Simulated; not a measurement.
```yaml
crystal:
  lattice:
    - [4.15929, 0.00000, 0.00000]
    - [-2.07965, 3.60205, 0.00000]
    - [0.00000, 0.00000, 20.60692]
  atoms:
    - { symbol: Ge, position: [0.00000, 0.00000, 0.00000] }
    - { symbol: Ge, position: [0.66667, 0.33333, 0.33333] }
    - { symbol: Ge, position: [0.33333, 0.66667, 0.66667] }
    - { symbol: Pb, position: [0.33333, 0.66667, 0.16667] }
    - { symbol: Pb, position: [0.00000, 0.00000, 0.50000] }
    - { symbol: Pb, position: [0.66667, 0.33333, 0.83333] }
    - { symbol: Se, position: [0.00000, 0.00000, 0.25861] }
    - { symbol: Se, position: [0.66667, 0.33333, 0.59194] }
    - { symbol: Se, position: [0.33333, 0.66667, 0.92527] }
    - { symbol: Se, position: [0.66667, 0.33333, 0.07473] }
    - { symbol: Se, position: [0.33333, 0.66667, 0.40806] }
    - { symbol: Se, position: [0.00000, 0.00000, 0.74139] }
```

Space group R-3m; started from the ordered alloy on rocksalt lattice prototype, which need not be the ambient phase.

Method: DFT, PBE, plane waves, PAW.

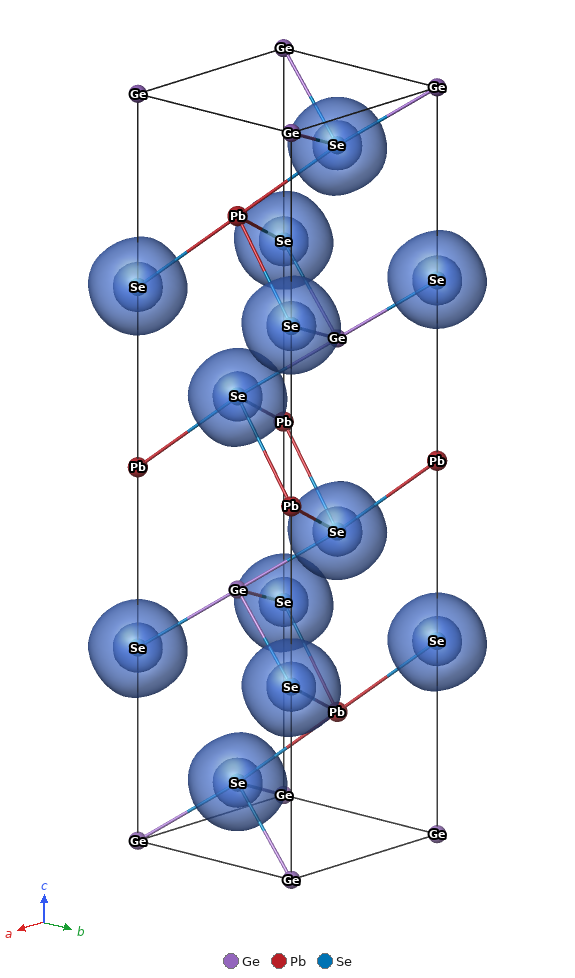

GePbSe₂. Isosurface of the ELF at 0.7 (blue), seen at an oblique angle. Only the valence region is drawn (cores and ρ < 0.01 e/Å³ removed). Sticks mark near contacts.

**What do the ELF domains correspond to?**

The ELF exceeds this value in six regions wrapped around Se (the valence shell of each), counted in one cell of 12 atoms. Any copies at cell faces, edges or corners count once.

Values along some short contacts:
Ge–Se (2.85 Å): the ELF is about 0.50 at the midpoint. Pb–Se (3.06 Å): the ELF is about 0.30 at the midpoint.

Timing: the PBE band structure behind this (4 atoms in its input) took 11 s of wall time on 2 threads of Arm Neoverse V1, with a peak memory of 0.5 GiB. Command: `dft run input.yaml --threads 2 --pin off --max-ram 2211MiB --backend cpu --events-out ev --progress --plain --runs-dir out`. The host was shared, and the program was a development build.
